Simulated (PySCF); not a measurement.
**C₂H₅Al: geometry relaxation (part 1 of 2)**

- system: C₂H₅Al, SMILES [CH2]1[CH2][AlH]1
- method: HF/def2-mTZVPP, RHF, dispersion D3(BJ) (PySCF 2.14.0)

The geometry: force field.

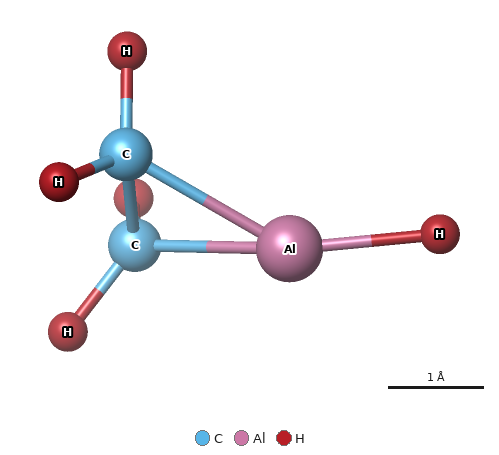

**Figure 1.** The input geometry (ball-and-stick view, seen at a tilt). Sticks mark near contacts.

## Results in brief

```tsv
quantity	value
outcome	converged
total energy	−320.549405 hartree
dispersion energy	−0.041107 hartree
basis functions	85
HOMO	−8.37 eV
LUMO	1.39 eV
dipole moment	1.17 D
hardware	1 thread of Intel Xeon @ 2.90GHz (Ice Lake), 16 GiB of memory available, shared host
wall time	69 s
peak memory	0.19 GiB
```

## Input file (input.py)
```python
from pyscf import gto
from pyscf.geomopt.geometric_solver import kernel as optimise

molecule = gto.M(
    atom=[
    ('C', (-0.674400, 0.245500, -0.444500)),
    ('C', (0.705800, 0.529700, -0.003900)),
    ('Al', (-0.151300, -1.033100, 0.882400)),
    ('H', (-0.734000, -0.066900, -1.503700)),
    ('H', (-1.438600, 1.053300, -0.121600)),
    ('H', (0.835300, 1.461000, 0.614900)),
    ('H', (1.497600, 0.309700, -0.775100)),
    ('H', (0.051600, -2.556300, 1.295700)),
],
    basis='def2-mtzvpp',
    verbose=3,
    charge=0,
    max_memory=1860,
)

calc0 = molecule.RHF()
calc0.disp = 'd3bj'
converged, mol_eq = optimise(calc0, maxsteps=100)
print('converged:', converged)
print(mol_eq.tostring())

calc0.reset(mol_eq)
molecule = mol_eq
calc0.kernel()
energy = calc0.e_tot
print('Final energy', energy)
```

Run as:
```bash
OMP_NUM_THREADS=1 python input.py
```

## The program's output
```
#|     Arguments passed to driver run_optimizer():      |#
customengine              <pyscf.geomopt.geometric_solver.PySCFEngine object>
maxiter                   100
----------------------------------------------------------
Custom engine selected.
Bonds will be generated from interatomic distances less than 1.20 times sum of covalent radii
24 internal coordinates being used (instead of 24 Cartesians)
Internal coordinate system (atoms numbered from 1):
Distance 1-2
Distance 1-3
Distance 1-4
Distance 1-5
Distance 2-3
Distance 2-6
Distance 2-7
Distance 3-8
Angle 2-1-3
Angle 2-1-4
Angle 2-1-5
Angle 3-1-4
Angle 4-1-5
Angle 1-2-3
Angle 1-2-6
Angle 1-2-7
Angle 3-2-7
Angle 6-2-7
Angle 1-3-8
Angle 2-3-8
Out-of-Plane 1-3-5-4
Out-of-Plane 2-3-6-7
Out-of-Plane 3-1-2-8
Dihedral 3-1-2-6
Dihedral 3-1-2-7
Dihedral 4-1-2-3
Dihedral 4-1-2-6
Dihedral 4-1-2-7
Dihedral 5-1-2-3
Dihedral 5-1-2-6
Dihedral 5-1-2-7
Dihedral 2-1-3-8
Dihedral 4-1-3-2
Dihedral 4-1-3-8
Dihedral 5-1-3-2
Dihedral 5-1-3-8
Dihedral 1-2-3-8
Dihedral 6-2-3-1
Dihedral 6-2-3-8
Dihedral 7-2-3-1
Dihedral 7-2-3-8
Translation-X 1-8
Translation-Y 1-8
Translation-Z 1-8
Rotation-A 1-8
Rotation-B 1-8
Rotation-C 1-8
<class 'geometric.internal.Distance'> : 8
<class 'geometric.internal.Angle'> : 12
<class 'geometric.internal.OutOfPlane'> : 3
<class 'geometric.internal.Dihedral'> : 18
<class 'geometric.internal.TranslationX'> : 1
<class 'geometric.internal.TranslationY'> : 1
<class 'geometric.internal.TranslationZ'> : 1
<class 'geometric.internal.RotationA'> : 1
<class 'geometric.internal.RotationB'> : 1
<class 'geometric.internal.RotationC'> : 1
> ===== Optimization Info: ====
> Job type: Energy minimization
> Maximum number of optimization cycles: 100
> Initial / maximum trust radius (Angstrom): 0.100 / 0.300
> Convergence Criteria:
> Will converge when all 5 criteria are reached:
>  |Delta-E| < 1.00e-06
>  RMS-Grad  < 3.00e-04
>  Max-Grad  < 4.50e-04
>  RMS-Disp  < 1.20e-03
>  Max-Disp  < 1.80e-03
> === End Optimization Info ===

Geometry optimization cycle 1
Cartesian coordinates (Angstrom)
 Atom        New coordinates             dX        dY        dZ
   C  -0.674400   0.245500  -0.444500    0.000000  0.000000  0.000000
   C   0.705800   0.529700  -0.003900    0.000000  0.000000  0.000000
  Al  -0.151300  -1.033100   0.882400    0.000000  0.000000  0.000000
   H  -0.734000  -0.066900  -1.503700    0.000000  0.000000  0.000000
   H  -1.438600   1.053300  -0.121600    0.000000  0.000000  0.000000
   H   0.835300   1.461000   0.614900    0.000000  0.000000  0.000000
   H   1.497600   0.309700  -0.775100    0.000000  0.000000  0.000000
   H   0.051600  -2.556300   1.295700    0.000000  0.000000 -0.000000

WARN: Mole.unit (angstrom) is changed to Bohr

converged SCF energy = -320.525494302954
--------------- RHF_Scanner gradients ---------------
         x                y                z
0 C     0.0710527661    -0.0171954258     0.0108783590
1 C    -0.0521780246    -0.0034134326    -0.0326740349
2 Al    -0.0220759675     0.0010605133     0.0235827107
3 H     0.0092448598    -0.0091845984    -0.0182236380
4 H    -0.0277077495     0.0301409399     0.0222962636
5 H    -0.0025900618     0.0222989845     0.0255089353
6 H     0.0184303987    -0.0138075598    -0.0254132411
7 H     0.0058237787    -0.0098994212    -0.0059553544
----------------------------------------------
cycle 1: E = -320.525494303  dE = -320.525  norm(grad) = 0.124428
Step    0 : Gradient = 4.399e-02/7.391e-02 (rms/max) Energy = -320.5254943030
Hessian Eigenvalues: 2.73517e-02 3.23951e-02 3.32157e-02 ... 3.09759e-01 3.29333e-01 3.29967e-01

Geometry optimization cycle 2
Cartesian coordinates (Angstrom)
 Atom        New coordinates             dX        dY        dZ
   C  -0.723361   0.246487  -0.426967   -0.048961  0.000987  0.017533
   C   0.724166   0.510664   0.058498    0.018366 -0.019036  0.062398
  Al  -0.110371  -1.056030   0.829296    0.040929 -0.022930 -0.053104
   H  -0.841208  -0.056066  -1.451287   -0.107208  0.010834  0.052413
   H  -1.396561   1.054171  -0.218309    0.042039  0.000871 -0.096709
   H   0.865626   1.458606   0.535792    0.030326 -0.002394 -0.079108
   H   1.501481   0.323428  -0.653068    0.003881  0.013728  0.122032
   H   0.072228  -2.538360   1.270245    0.020628  0.017940 -0.025455
converged SCF energy = -320.543845703157
--------------- RHF_Scanner gradients ---------------
         x                y                z
0 C     0.0124674356     0.0037599793     0.0012034462
1 C    -0.0043951517     0.0102873108    -0.0129659030
2 Al    -0.0089203467    -0.0089405738     0.0121994956
3 H    -0.0025369688    -0.0000807962     0.0043868663
4 H     0.0030561850    -0.0014139878    -0.0030915947
5 H     0.0001088797    -0.0028955596    -0.0024411750
6 H    -0.0032392283    -0.0008801975     0.0067481469
7 H     0.0034591953     0.0001638249    -0.0060392824
----------------------------------------------
cycle 2: E = -320.543845703  dE = -0.0183514  norm(grad) = 0.0306403
Step    1 : Displace = 8.766e-02/1.229e-01 (rms/max) Trust = 1.000e-01 (=) Grad = 1.083e-02/1.756e-02 (rms/max) E (change) = -320.5438457032 (-1.835e-02) Quality = 1.034
Hessian Eigenvalues: 2.72769e-02 3.15700e-02 3.37601e-02 ... 3.10434e-01 3.23701e-01 3.50675e-01

Geometry optimization cycle 3
Cartesian coordinates (Angstrom)
 Atom        New coordinates             dX        dY        dZ
   C  -0.730209   0.242389  -0.442330   -0.006848 -0.004098 -0.015363
   C   0.735628   0.496181   0.059846    0.011462 -0.014484  0.001348
  Al  -0.097862  -1.043540   0.811183    0.012509  0.012489 -0.018113
   H  -0.843002  -0.038004  -1.477744   -0.001794  0.018062 -0.026456
   H  -1.415059   1.030369  -0.197190   -0.018498 -0.023803  0.021119
   H   0.870690   1.435432   0.560459    0.005064 -0.023174  0.024666
   H   1.511726   0.336991  -0.670971    0.010245  0.013564 -0.017903
   H   0.060088  -2.516917   1.300946   -0.012140  0.021444  0.030701
converged SCF energy = -320.545732244158
--------------- RHF_Scanner gradients ---------------
         x                y                z
0 C     0.0062952274     0.0040158523     0.0004600181
1 C    -0.0037887075     0.0027128996    -0.0042876573
2 Al    -0.0055611329     0.0018882877     0.0085755251
3 H    -0.0024295752    -0.0013327901     0.0006432351
4 H     0.0014496685    -0.0026673900    -0.0014374808
5 H     0.0001794145    -0.0024507380    -0.0007378797
6 H     0.0006270587    -0.0014692844     0.0022966721
7 H     0.0032280466    -0.0006968371    -0.0055124327
----------------------------------------------
cycle 3: E = -320.545732244  dE = -0.00188654  norm(grad) = 0.0167086
Step    2 : Displace = 2.957e-02/3.851e-02 (rms/max) Trust = 1.414e-01 (+) Grad = 5.907e-03/1.039e-02 (rms/max) E (change) = -320.5457322442 (-1.887e-03) Quality = 1.437
Hessian Eigenvalues: 1.42855e-02 2.74090e-02 3.37291e-02 ... 3.16915e-01 3.20541e-01 3.57196e-01

Geometry optimization cycle 4
Cartesian coordinates (Angstrom)
 Atom        New coordinates             dX        dY        dZ
   C  -0.735142   0.228268  -0.453151   -0.004933 -0.014121 -0.010822
   C   0.748475   0.477666   0.062565    0.012847 -0.018514  0.002719
  Al  -0.075981  -1.056914   0.785225    0.021880 -0.013374 -0.025958
   H  -0.829210  -0.006106  -1.502499    0.013793  0.031898 -0.024755
   H  -1.417304   1.015074  -0.172411   -0.002245 -0.015295  0.024779
   H   0.862830   1.422226   0.570112   -0.007859 -0.013206  0.009653
   H   1.507578   0.374086  -0.701101   -0.004148  0.037095 -0.030130
   H   0.030753  -2.511401   1.355461   -0.029335  0.005516  0.054514
converged SCF energy = -320.547268586053
--------------- RHF_Scanner gradients ---------------
         x                y                z
0 C     0.0011723846     0.0003660395    -0.0029467341
1 C    -0.0018174253    -0.0070559295     0.0030101263
2 Al    -0.0016071182     0.0078175150     0.0053383052
3 H    -0.0009213040    -0.0010555521    -0.0008727260
4 H    -0.0007265226     0.0007821067     0.0007295492
5 H    -0.0001322749     0.0013065028    -0.0002873228
6 H     0.0015989526    -0.0000123742    -0.0010817048
7 H     0.0024333077    -0.0021483082    -0.0038894929
----------------------------------------------
cycle 4: E = -320.547268586  dE = -0.00153634  norm(grad) = 0.0141467
Step    3 : Displace = 3.767e-02/6.090e-02 (rms/max) Trust = 2.000e-01 (+) Grad = 5.002e-03/9.602e-03 (rms/max) E (change) = -320.5472685861 (-1.536e-03) Quality = 1.342
Hessian Eigenvalues: 7.25956e-03 2.76728e-02 3.38090e-02 ... 3.16682e-01 3.24889e-01 3.80870e-01

Geometry optimization cycle 5
Cartesian coordinates (Angstrom)
 Atom        New coordinates             dX        dY        dZ
   C  -0.733849   0.213100  -0.461142    0.001293 -0.015168 -0.007991
   C   0.760186   0.472822   0.050304    0.011711 -0.004844 -0.012261
  Al  -0.055930  -1.075179   0.761764    0.020051 -0.018265 -0.023461
   H  -0.819311   0.021057  -1.518704    0.009899  0.027162 -0.016205
   H  -1.411598   0.990130  -0.148627    0.005706 -0.024943  0.023784
   H   0.854082   1.405008   0.585025   -0.008748 -0.017219  0.014913
   H   1.505561   0.416088  -0.730798   -0.002017  0.042001 -0.029696
   H  -0.007141  -2.500126   1.406378   -0.037894  0.011275  0.050918
converged SCF energy = -320.548182545842
--------------- RHF_Scanner gradients ---------------
         x                y                z
0 C    -0.0039563503    -0.0009024737    -0.0041623710
1 C     0.0022263720    -0.0060534499     0.0035740328
2 Al    -0.0011046778     0.0065551556     0.0050932932
3 H     0.0003715595    -0.0002006139    -0.0008064196
4 H     0.0007863761     0.0002463984     0.0013901153
5 H    -0.0008142124     0.0013247614    -0.0002333634
6 H     0.0010624081     0.0008337011    -0.0018839652
7 H     0.0014285248    -0.0018034790    -0.0029713221
----------------------------------------------
cycle 5: E = -320.548182546  dE = -0.00091396  norm(grad) = 0.0135538
Step    4 : Displace = 3.809e-02/6.304e-02 (rms/max) Trust = 2.828e-01 (+) Grad = 4.792e-03/8.374e-03 (rms/max) E (change) = -320.5481825458 (-9.140e-04) Quality = 1.467
Hessian Eigenvalues: 3.82900e-03 2.74819e-02 3.38176e-02 ... 3.18927e-01 3.24204e-01 3.66510e-01

Geometry optimization cycle 6
Cartesian coordinates (Angstrom)
 Atom        New coordinates             dX        dY        dZ
   C  -0.727930   0.198226  -0.463615    0.005919 -0.014874 -0.002473
   C   0.769705   0.474401   0.032377    0.009519  0.001580 -0.017927
  Al  -0.026771  -1.098271   0.733449    0.029160 -0.023092 -0.028314
   H  -0.813829   0.042714  -1.525847    0.005482  0.021657 -0.007143
   H  -1.409436   0.966072  -0.131197    0.002162 -0.024059  0.017430
   H   0.846727   1.387733   0.600838   -0.007355 -0.017275  0.015812
   H   1.505333   0.457482  -0.755361   -0.000229  0.041394 -0.024563
   H  -0.051800  -2.485456   1.453556   -0.044659  0.014669  0.047177
converged SCF energy = -320.548847832936
--------------- RHF_Scanner gradients ---------------
         x                y                z
0 C    -0.0047267112    -0.0036726139    -0.0032110311
1 C     0.0052027593    -0.0027331739     0.0005164738
2 Al    -0.0002687970     0.0034170301     0.0040099106
3 H     0.0008639004     0.0009014083     0.0000096021
4 H     0.0005911600     0.0013012682     0.0013304678
5 H    -0.0015767812     0.0010044431    -0.0001737842
6 H    -0.0000893216     0.0009140045    -0.0005351907
7 H     0.0000037913    -0.0011323665    -0.0019464484
----------------------------------------------
cycle 6: E = -320.548847833  dE = -0.000665287  norm(grad) = 0.0111298
Step    5 : Displace = 3.816e-02/6.536e-02 (rms/max) Trust = 3.000e-01 (+) Grad = 3.935e-03/6.793e-03 (rms/max) E (change) = -320.5488478329 (-6.653e-04) Quality = 1.321
Hessian Eigenvalues: 2.84314e-03 2.71019e-02 3.60158e-02 ... 3.14095e-01 3.23165e-01 3.62124e-01

Geometry optimization cycle 7
Cartesian coordinates (Angstrom)
 Atom        New coordinates             dX        dY        dZ
   C  -0.725002   0.199191  -0.466206    0.002928  0.000966 -0.002592
   C   0.767810   0.474490   0.023104   -0.001895  0.000089 -0.009272
  Al  -0.022262  -1.113376   0.711587    0.004508 -0.015105 -0.021863
   H  -0.813939   0.056911  -1.530137   -0.000110  0.014198 -0.004290
   H  -1.412971   0.957790  -0.129802   -0.003535 -0.008281  0.001395
   H   0.850831   1.370557   0.616085    0.004103 -0.017176  0.015248
   H   1.503235   0.468941  -0.763065   -0.002097  0.011459 -0.007705
   H  -0.055701  -2.471606   1.482634   -0.003901  0.013851  0.029079
converged SCF energy = -320.549191352655
--------------- RHF_Scanner gradients ---------------
         x                y                z
0 C    -0.0032709986    -0.0032434290    -0.0008435906
1 C     0.0041340649     0.0001873014    -0.0015881788
2 Al    -0.0008539685     0.0010406214     0.0026014818
3 H     0.0005893367     0.0012167207     0.0001510527
4 H     0.0010041429     0.0006966034     0.0003639865
5 H    -0.0013124412     0.0001526562    -0.0000672988
6 H    -0.0002924485     0.0004388475     0.0004643869
7 H     0.0000023124    -0.0004893216    -0.0010818398
----------------------------------------------
cycle 7: E = -320.549191353  dE = -0.00034352  norm(grad) = 0.00756896
Step    6 : Displace = 1.912e-02/3.181e-02 (rms/max) Trust = 3.000e-01 (=) Grad = 2.676e-03/4.683e-03 (rms/max) E (change) = -320.5491913527 (-3.435e-04) Quality = 1.491
Hessian Eigenvalues: 2.08672e-03 2.57073e-02 2.97263e-02 ... 3.13679e-01 3.24872e-01 3.70383e-01

Geometry optimization cycle 8
Cartesian coordinates (Angstrom)
 Atom        New coordinates             dX        dY        dZ
   C  -0.726241   0.214502  -0.477586   -0.001239  0.015311 -0.011380
   C   0.756411   0.462897   0.022536   -0.011399 -0.011593 -0.000569
  Al  -0.050078  -1.133223   0.678261   -0.027815 -0.019846 -0.033326
   H  -0.817022   0.080685  -1.542809   -0.003083  0.023773 -0.012672
   H  -1.419701   0.966474  -0.137510   -0.006730  0.008683 -0.007708
   H   0.864715   1.338568   0.640737    0.013885 -0.031989  0.024651
   H   1.493579   0.459616  -0.761823   -0.009656 -0.009325  0.001242
   H  -0.009664  -2.446619   1.522395    0.046037  0.024987  0.039761
converged SCF energy = -320.549171291139
--------------- RHF_Scanner gradients ---------------
         x                y                z
0 C     0.0009958220    -0.0024535255     0.0002992018
1 C     0.0005224915     0.0021537795    -0.0013825766
2 Al    -0.0039190657    -0.0013373247    -0.0003516570
3 H    -0.0001680514     0.0007975916     0.0000499703
4 H     0.0009207698     0.0009072577    -0.0001012110
5 H     0.0001102762    -0.0005799009     0.0002113488
6 H    -0.0003947367    -0.0000136212     0.0008618803
7 H     0.0019324944     0.0005257435     0.0004130434
----------------------------------------------
cycle 8: E = -320.549171291  dE = 2.00615e-05  norm(grad) = 0.00624636
Step    7 : Displace = 3.553e-02/6.547e-02 (rms/max) Trust = 3.000e-01 (=) Grad = 2.208e-03/4.156e-03 (rms/max) E (change) = -320.5491712911 (+2.006e-05) Quality = -0.108
Hessian Eigenvalues: 2.37077e-03 2.74062e-02 2.91297e-02 ... 3.13924e-01 3.24977e-01 3.69729e-01

Geometry optimization cycle 9
Cartesian coordinates (Angstrom)
 Atom        New coordinates             dX        dY        dZ
   C  -0.722059   0.208481  -0.472683    0.004182 -0.006021  0.004903
   C   0.761332   0.471256   0.021365    0.004921  0.008359 -0.001171
  Al  -0.028264  -1.128256   0.685411    0.021813  0.004966  0.007150
   H  -0.815315   0.068929  -1.537047    0.001706 -0.011756  0.005762
   H  -1.422224   0.954499  -0.133368   -0.002523 -0.011975  0.004142
   H   0.865165   1.350484   0.635617    0.000449  0.011916 -0.005120
   H   1.495295   0.471191  -0.766841    0.001715  0.011575 -0.005017
   H  -0.041928  -2.453684   1.511746   -0.032264 -0.007065 -0.010649
converged SCF energy = -320.549367454247
--------------- RHF_Scanner gradients ---------------
         x                y                z
0 C     0.0006744286    -0.0019088773    -0.0000135615
1 C     0.0002153349     0.0013921879    -0.0007862587
2 Al    -0.0014980717    -0.0005255591     0.0002606109
3 H    -0.0003997244     0.0005823669     0.0000803167
4 H     0.0006301804     0.0005767681    -0.0001449975
5 H     0.0000054309    -0.0003254915     0.0002188697
6 H    -0.0002216921     0.0000542625     0.0003535604
7 H     0.0005941134     0.0001543426     0.0000314600
----------------------------------------------
cycle 9: E = -320.549367454  dE = -0.000196163  norm(grad) = 0.00335483
Step    8 : Displace = 1.796e-02/3.478e-02 (rms/max) Trust = 1.776e-02 (-) Grad = 1.186e-03/2.025e-03 (rms/max) E (change) = -320.5493674542 (-1.962e-04) Quality = 0.776
Hessian Eigenvalues: 2.36809e-03 2.73985e-02 2.91508e-02 ... 3.24246e-01 3.63143e-01 3.68660e-01

Geometry optimization cycle 10
Cartesian coordinates (Angstrom)
 Atom        New coordinates             dX        dY        dZ
   C  -0.715322   0.202304  -0.465684    0.006737 -0.006177  0.006999
   C   0.768061   0.480767   0.018485    0.006729  0.009511 -0.002880
  Al   0.003696  -1.126254   0.687300    0.031960  0.002003  0.001889
   H  -0.810221   0.056563  -1.529243    0.005094 -0.012365  0.007804
   H  -1.429876   0.933404  -0.124161   -0.007652 -0.021095  0.009207
   H   0.866570   1.363366   0.628913    0.001405  0.012881 -0.006704
   H   1.497810   0.488303  -0.774334    0.002515  0.017112 -0.007493
   H  -0.088718  -2.455553   1.502924   -0.046789 -0.001870 -0.008822
converged SCF energy = -320.549309742875
```
